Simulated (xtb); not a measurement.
# Molecular dynamics of CH$_{9}$PSSi$_{2}$ (part 2 of 2)

Continued. System: CH$_{9}$PSSi$_{2}$, SMILES CS[SiH]([SiH3])P. Method: GFN1-xTB (xtb 6.7.1). The starting geometry was optimised with GFN1-xTB.

Geometry of the input (Å):
```
C  -2.1027  1.2979  0.7023
S  -0.3765  1.7931  0.3732
Si 0.5843  0.2884  -0.7327
Si 0.1165  -1.8461  0.0981
P  2.6643  1.0893  -0.7656
H  -2.7290  1.5108  -0.1603
H  -2.1793  0.2420  0.9565
H  -2.4343  1.8948  1.5476
H  0.1459  0.3200  -2.1401
H  -1.2789  -2.2859  0.0355
H  0.4498  -2.0104  1.5147
H  0.8272  -2.9524  -0.5439
H  3.0504  0.6643  0.5077
H  3.2622  -0.0057  -1.3931
```

### Log, continued
```
 ---------------------------------------------------------------------------
     #   Z sym  total        # sym  WBO       # sym  WBO       # sym  WBO
 ---------------------------------------------------------------------------
     1   6 c    3.975 --     6 h    0.993     8 h    0.991     7 h    0.985
                             2 s    0.928
     2  16 s    2.390 --     3 si   1.331     1 c    0.928
     3  14 si   4.670 --     2 s    1.331     5 p    1.157     4 si   0.985
                             9 h    0.895
     4  14 si   3.993 --     3 si   0.985    12 h    0.925    11 h    0.923
                            10 h    0.922
     5  15 p    3.173 --     3 si   1.157    14 h    0.932    13 h    0.931
     6   1 h    1.010 --     1 c    0.993
     7   1 h    1.006 --     1 c    0.985
     8   1 h    1.014 --     1 c    0.991
     9   1 h    0.990 --     3 si   0.895
    10   1 h    0.988 --     4 si   0.922
    11   1 h    0.988 --     4 si   0.923
    12   1 h    0.988 --     4 si   0.925
    13   1 h    1.001 --     5 p    0.931
    14   1 h    0.996 --     5 p    0.932
 ---------------------------------------------------------------------------

Topologies differ in total number of bonds
Writing topology from bond orders to xtbtopo.mol

 dipole moment from electron density (au)
     X       Y       Z
  -0.1679  -0.0236   0.0045  total (Debye):    0.431

           -------------------------------------------------
          | TOTAL ENERGY              -17.048526415448 Eh   |
          | GRADIENT NORM               0.000062547685 Eh/α |
          | HOMO-LUMO GAP               4.024783929027 eV   |
           -------------------------------------------------
           -------------------------------------------------
          |               Molecular Dynamics                |
           -------------------------------------------------
 trajectories on xtb.trj or xtb.trj.<n>

 MD time /ps        :    0.20
 dt /fs             :    1.00
 SCC accuracy       :    2.00
 temperature /K     :  500.00
 max steps          :   200
 block length (av.) :  5000
 dumpstep(trj) /fs  :   20.00    20
 dumpstep(coords)/fs: 1000.00  1000
 H atoms mass (amu) :     1
 # deg. of freedom  :    42
 SHAKE off
         time (ps)    <Epot>      Ekin   <T>   T     Etot       error
      0    0.00      0.00000   0.1948    0.    0.   -16.85377    0.0000
 average properties
 Epot               :  -16.868694004273820
 Epot (accurate SCC):  -16.953493724150388
 Ekin               :   9.7001875068259052E-002
 Etot               :  -16.771692129205562
 T                  :   1458.6094465281635
 normal exit of md()

------------------------------------------------------------------------
------------------------------------------------------------------------
 total:
 *  cpu-time:     0 d,  0 h,  0 min,  5.081 sec
 * ratio c/w:     0.999 speedup
 SCF:
 *  cpu-time:     0 d,  0 h,  0 min,  0.040 sec
 * ratio c/w:     0.997 speedup
 MD:
 *  cpu-time:     0 d,  0 h,  0 min,  5.022 sec
 * ratio c/w:     0.999 speedup
```

### Standard error
```
normal termination of xtb
```

### Trajectory as extended XYZ (Å, eV, eV/Å), 10 frames, from step=0 to step=9
```
14
Properties=species:S:1:pos:R:3 step=0 time_fs=0.0 energy=-463.91404
C    -2.1027    1.2979    0.7023
S    -0.3765    1.7931    0.3732
Si    0.5843    0.2884   -0.7327
Si    0.1165   -1.8461    0.0981
P     2.6643    1.0893   -0.7656
H    -2.7290    1.5108   -0.1603
H    -2.1793    0.2420    0.9565
H    -2.4343    1.8948    1.5476
H     0.1459    0.3200   -2.1401
H    -1.2789   -2.2859    0.0355
H     0.4498   -2.0104    1.5147
H     0.8272   -2.9524   -0.5439
H     3.0504    0.6643    0.5077
H     3.2622   -0.0057   -1.3931
14
Properties=species:S:1:pos:R:3 step=1 time_fs=20.0 energy=-461.26074
C    -2.1406    1.0470    0.7469
S    -0.3491    1.8248    0.3033
Si    0.5633    0.2643   -0.7674
Si   -0.0140   -1.7874    0.1606
P     2.7511    1.1281   -0.7638
H    -2.6787    1.8012    0.1698
H    -2.0347    0.0488    0.5441
H    -2.3145    1.0554    2.0030
H     0.5086    0.4233   -2.0793
H    -1.4419   -1.9721    0.7483
H     1.0131   -2.6779    1.1311
H     0.3230   -2.5929   -1.1670
H     3.4940    1.4165    0.5507
H     3.3638   -0.0244   -0.7587
14
Properties=species:S:1:pos:R:3 step=2 time_fs=40.0 energy=-461.00926
C    -1.9328    1.0128    0.6840
S    -0.4728    1.8078    0.2786
Si    0.7174    0.3578   -0.7006
Si   -0.1041   -1.8047    0.1191
P     2.7743    1.1276   -0.7825
H    -2.6726    1.8232    0.8555
H    -2.0999    0.0541    0.2415
H    -1.5610    0.4837    1.8436
H     0.1153   -0.0947   -1.9865
H    -0.9228   -1.9347    1.5870
H     1.1825   -2.5564    0.7339
H    -0.9402   -2.6938   -0.7811
H     2.3574    1.4455    0.4676
H     3.7296   -0.2117   -0.4005
14
Properties=species:S:1:pos:R:3 step=3 time_fs=60.0 energy=-461.93250
C    -1.9926    0.7939    0.8364
S    -0.4513    1.8791    0.1803
Si    0.7341    0.2802   -0.6650
Si   -0.1165   -1.7830    0.1495
P     2.7873    1.1357   -0.7728
H    -2.7312    1.5002    1.2702
H    -2.4830    0.4076   -0.1666
H    -1.9905   -0.0424    1.4681
H     0.5326    0.9183   -2.1223
H    -0.0267   -1.4281    1.5900
H     0.5940   -2.9014   -0.0716
H    -1.4312   -2.2151   -0.5498
H     2.9365    1.8865    0.3778
H     3.2942   -0.1496   -0.0663
14
Properties=species:S:1:pos:R:3 step=4 time_fs=80.0 energy=-460.86115
C    -1.8930    0.8990    0.7556
S    -0.5498    1.7792    0.1806
Si    0.6752    0.3283   -0.7040
Si   -0.0812   -1.7079    0.1609
P     2.8448    1.0977   -0.7145
H    -2.4231    1.3785    1.5758
H    -2.8704    0.7541    0.1064
H    -1.4140    0.1853    1.2736
H     0.4668   -0.4370   -2.2609
H     0.3027   -2.3128    1.3687
H    -0.0122   -2.8172   -0.7897
H    -1.4715   -1.6841    0.3532
H     3.2305    2.1594    0.3218
H     3.7297    0.4053   -0.2885
14
Properties=species:S:1:pos:R:3 step=5 time_fs=100.0 energy=-460.27729
C    -2.0695    0.9438    0.9465
S    -0.5383    1.7838    0.0787
Si    0.7593    0.3313   -0.6832
Si   -0.0746   -1.7175    0.1927
P     2.8546    1.1004   -0.7337
H    -2.5179    1.7067    1.5533
H    -2.8601    1.0719    0.1510
H    -1.8193   -0.1510    1.7140
H     0.3818    0.4333   -2.4170
H     0.9038   -2.6928    0.7864
H     0.2364   -2.1939   -1.3599
H    -1.3084   -2.3596    0.6948
H     2.2699    1.4624    0.4646
H     3.1493   -0.2308    0.1639
14
Properties=species:S:1:pos:R:3 step=6 time_fs=120.0 energy=-461.77769
C    -2.0611    1.1537    0.9675
S    -0.6356    1.8170    0.0777
Si    0.7437    0.3054   -0.6881
Si    0.0515   -1.7939    0.0772
P     2.8123    1.0634   -0.6558
H    -2.3460    1.8696    1.6949
H    -2.9436    0.9225    0.3387
H    -1.4706    0.2881    1.4480
H     0.2581    0.1875   -2.2303
H     1.2859   -2.3971    0.8411
H    -0.7696   -2.9025   -0.9652
H    -1.0992   -1.8755    1.1262
H     3.2140    1.7676    0.4221
H     3.5320   -0.3800   -0.1766
14
Properties=species:S:1:pos:R:3 step=7 time_fs=140.0 energy=-461.44773
C    -2.0705    1.2459    1.0850
S    -0.6287    1.8616    0.0105
Si    0.5758    0.3226   -0.6770
Si    0.1761   -1.8853    0.0066
P     2.8246    1.0158   -0.6102
H    -2.1910    2.1461    1.6341
H    -2.7881    1.0292    0.4072
H    -2.0478    0.4940    1.6443
H     0.9581    0.3065   -2.0953
H     1.1459   -2.7880    0.6640
H    -0.8101   -3.0028   -0.3440
H    -0.3453   -1.3166    1.3009
H     2.8496    1.6262    0.8307
H     3.6139    0.0071   -0.5398
14
Properties=species:S:1:pos:R:3 step=8 time_fs=160.0 energy=-461.90014
C    -2.0992    1.4600    1.0800
S    -0.6250    1.8816   -0.0176
Si    0.6064    0.3007   -0.7866
Si    0.2677   -1.9277    0.0748
P     2.7484    1.0100   -0.5269
H    -2.2974    2.1979    1.8754
H    -2.8364    0.9136    0.6182
H    -1.7067    0.5026    1.7254
H    -0.0114    0.3759   -1.9249
H     1.3933   -2.5396   -0.5136
H    -0.8216   -2.3592   -0.5149
H     0.1706   -2.2840    1.4217
H     2.6079    0.8503    0.8538
H     3.0448   -0.3834   -0.4991
14
Properties=species:S:1:pos:R:3 step=9 time_fs=180.0 energy=-460.58763
C    -1.9875    1.5301    1.0660
S    -0.6293    1.9039   -0.0183
Si    0.5490    0.2974   -0.8241
Si    0.3805   -1.8900    0.0706
P     2.6225    0.9665   -0.4499
H    -2.0028    2.5647    1.6101
H    -2.9510    1.1751    0.4993
H    -1.7396    0.7068    2.0990
H     0.6980   -0.4224   -1.8643
H     1.0015   -2.6533   -1.0869
H    -1.0130   -2.4048   -0.2842
H     0.6929   -3.0077    0.9981
H     2.5491    0.5834    0.8456
H     3.4503   -0.4447   -0.7962
```

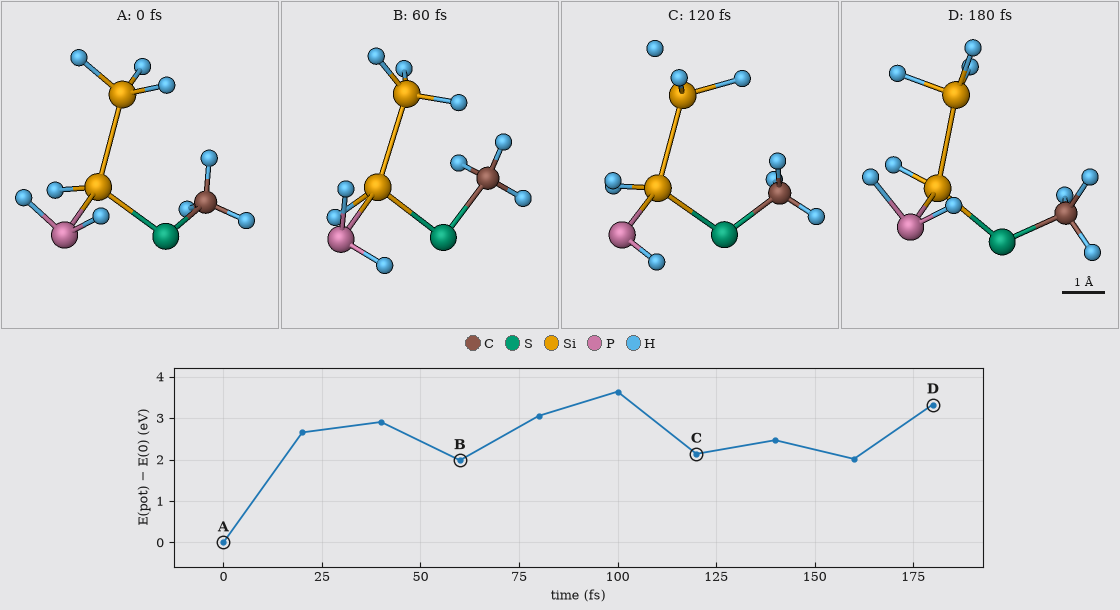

Frames of the molecular dynamics (ball-and-stick, seen at a tilt) above the curves, on which the letters mark them. The trajectory kept here has 10 frames over 180 fs. The potential energy ends 3.326 eV above its first value. After an unweighted best fit of the last frame on the first, the root-mean-square displacement is 1.30 Å, and H10 has moved furthest (2.48 Å).

### Key numbers

| quantity | value |
| --- | --- |
| outcome | finished |
| trajectory | 10 frames kept, 180 fs |
| electrons treated | 32 |
| potential energy (first step) | −17.048526 hartree |
| dispersion energy (first step) | −0.006920 hartree |
| basis functions (first step) | 62 |
| hardware | 1 thread of Intel Xeon @ 2.70GHz, 189 GiB of memory available, shared host |
| wall time | 5.1 s |
| peak memory | 0.071 GiB |

Settings noted for this run: method = gfn1-xtb; task = md; geo = {"prev": "A"}; x = {"md_temperature": 500, "md_time": 0.2, "time_step": 1, "md_dump": 20, "hydrogen_mass": 1, "shake": 0, "nvt": "false"}. So short a trajectory is not equilibrated.
